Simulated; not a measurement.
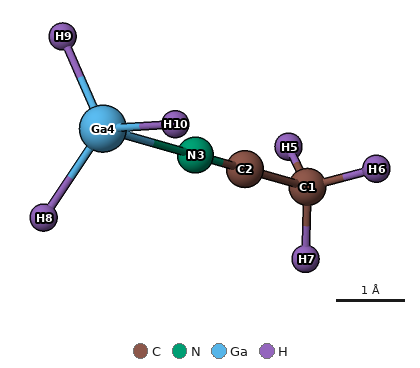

Figure 1. The structure (ball-and-stick view, seen at a tilt; atoms are numbered from 1 in the order of the input). Sticks mark near contacts.

**C$_{2}$H$_{6}$GaN: one change and its effect**

System: C$_{2}$H$_{6}$GaN.
Method of run 1: RKS wB97M-V/def2-SVP.

The geometry comes from this level: PBE0-D4/def2-TZVP. Text and figures count atoms from 1; the logs count them from 0 in places.

### The input, run 1
```yaml
crystal:
  periodic: [false, false, false]
  atoms:
    - {symbol: C, position_ang: [-1.048904, 1.001481, -1.707199]}
    - {symbol: C, position_ang: [-0.371189, 0.353924, -0.609482]}
    - {symbol: N, position_ang: [0.166052, -0.159002, 0.260136]}
    - {symbol: Ga, position_ang: [1.176435, -1.116769, 1.886153]}
    - {symbol: H, position_ang: [-2.001664, 1.407417, -1.364031]}
    - {symbol: H, position_ang: [-0.431135, 1.813418, -2.093773]}
    - {symbol: H, position_ang: [-1.232523, 0.279392, -2.504179]}
    - {symbol: H, position_ang: [0.829252, -2.606658, 1.500553]}
    - {symbol: H, position_ang: [0.369269, -0.441588, 3.061572]}
    - {symbol: H, position_ang: [2.627608, -0.582713, 1.573049]}
basis:
  gaussian: {orbitals: def2-SVP}
hamiltonian: {xc: {name: wB97M-V}}
output: {orbitals: {seedname: orbitals}}
```

Hardware: 4 CPU threads, shared host.

### Output (run 1)
```
Functional definition: wB97M-V
  parameter omega = 0.3/bohr
  parameter cx = 0.15
  parameter cx01 = 1.007
  parameter cx10 = 0.259
  parameter css00 = 0.443
  parameter css04 = -1.437
  parameter css10 = -4.535
  parameter css20 = -3.390
  parameter css43 = 4.278
  parameter cos00 = 1.000
  parameter cos10 = 1.358
  parameter cos20 = 2.924
  parameter cos21 = -8.812
  parameter cos60 = -1.390
  parameter cos61 = 9.142
  parameter b = 6.0
  parameter c = 0.01
  gx(w, u) = 1 - cx + cx01*u + cx10*w
  gss(w, u) = css00 + css04*u^4 + css10*w + css20*w^2 + css43*w^4*u^3
  gos(w, u) = cos00 + cos10*w + (cos20 + cos21*u)*w^2 + (cos60 + cos61*u)*w^6
  exchange = spin_sum(e_x_unif_sr(omega)*gx(b97_w, b97_u_x)) + cx*exact_x_sr(omega) + exact_x_lr(omega)
  correlation = spin_sum(e_c_pw_mod_same_spin*gss(b97_w, b97_u_same))
      + integral(e_c_pw_mod_opposite_spin*gos(b97_w_opposite, b97_u_opposite)) + vv10(b, c)
1070 factors; integrals over basis functions are off by at most 1.1e-3 eV
290 factors; integrals over basis functions are off by at most 8.3e-6 eV
mean field evaluation 1: about -56021.9061 eV, gradient 3.7e1 eV
mean field evaluation 2: about -56021.2099 eV, gradient 4.5e1 eV
mean field evaluation 4: about -56024.7624 eV, gradient 2.4e0 eV
mean field evaluation 8: about -56024.8494 eV, gradient 1.8e-1 eV
mean field evaluation 16: about -56024.8494 eV, gradient 3.0e-5 eV
mean field -56024.84943028 eV, -2058.8752415558 hartree, gradient 3.0e-5 eV, S^2 0.000000; 0 other end points of the search recorded, 0 dependent functions left out
reference -56024.84948316 eV, -2058.8752434993 hartree; 28, 28 occupied and 76, 76 virtual orbitals, 1070 factors
Total energy: -56024.84948316 eV, -2058.8752434993 hartree
```

Run 2 used a changed input.

### The two runs side by side

| quantity | run 1 | run 2 |
| --- | --- | --- |
| outcome | converged | converged |
| total energy (hartree) | −2058.875243 | −2059.328501 |
| HOMO (eV) | −9.40 | −9.51 |
| LUMO (eV) | 1.91 | 0.77 |
| basis functions | 104 | 440 |
| wall time (shared host) | 10 s | 44 s |

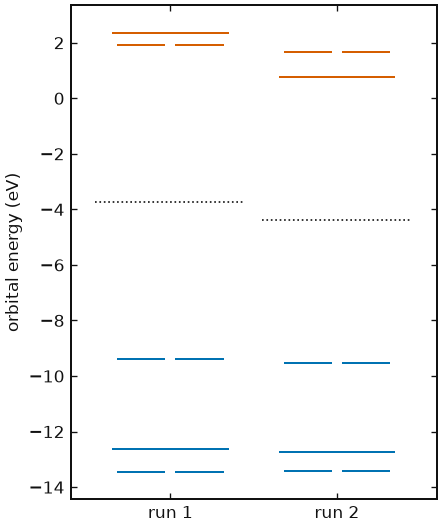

Figure 2. The five highest filled and three lowest empty orbital energies of the two runs; the dotted lines part filled from empty levels. The HOMO–LUMO gap is 11.30 eV in run 1 and 10.29 eV in run 2.

What was changed in the input?

The change (lines with − go, lines with + come):
```diff
-  gaussian: {orbitals: def2-SVP}
+  gaussian: {orbitals: "def2-QZVPP.json"}
```

The total energy of run 2 is 284.4 kcal/mol lower, which measures the change of settings and not a stability. The HOMO goes from −9.40 to −9.51 eV. The LUMO goes from 1.91 to 0.77 eV. The basis functions go from 104 to 440.

### Output (run 2)
```
Functional definition: wB97M-V
  parameter omega = 0.3/bohr
  parameter cx = 0.15
  parameter cx01 = 1.007
  parameter cx10 = 0.259
  parameter css00 = 0.443
  parameter css04 = -1.437
  parameter css10 = -4.535
  parameter css20 = -3.390
  parameter css43 = 4.278
  parameter cos00 = 1.000
  parameter cos10 = 1.358
  parameter cos20 = 2.924
  parameter cos21 = -8.812
  parameter cos60 = -1.390
  parameter cos61 = 9.142
  parameter b = 6.0
  parameter c = 0.01
  gx(w, u) = 1 - cx + cx01*u + cx10*w
  gss(w, u) = css00 + css04*u^4 + css10*w + css20*w^2 + css43*w^4*u^3
  gos(w, u) = cos00 + cos10*w + (cos20 + cos21*u)*w^2 + (cos60 + cos61*u)*w^6
  exchange = spin_sum(e_x_unif_sr(omega)*gx(b97_w, b97_u_x)) + cx*exact_x_sr(omega) + exact_x_lr(omega)
  correlation = spin_sum(e_c_pw_mod_same_spin*gss(b97_w, b97_u_same))
      + integral(e_c_pw_mod_opposite_spin*gos(b97_w_opposite, b97_u_opposite)) + vv10(b, c)
1472 factors; their error is unknown
353 factors; integrals over basis functions are off by at most 9.6e-6 eV
mean field evaluation 1: about -56033.2109 eV, gradient 4.6e1 eV
mean field evaluation 2: about -56033.0237 eV, gradient 5.1e1 eV
mean field evaluation 4: about -56037.0772 eV, gradient 2.7e0 eV
mean field evaluation 8: about -56037.0957 eV, gradient 5.2e-2 eV
mean field evaluation 16: about -56037.1832 eV, gradient 1.5e-5 eV
mean field -56037.18318115 eV, -2059.3284985402 hartree, gradient 1.5e-5 eV, S^2 0.000000; 0 other end points of the search recorded, 0 dependent functions left out
reference -56037.18325557 eV, -2059.3285012752 hartree; 28, 28 occupied and 412, 412 virtual orbitals, 1472 factors
Total energy: -56037.18325557 eV, -2059.3285012752 hartree
```
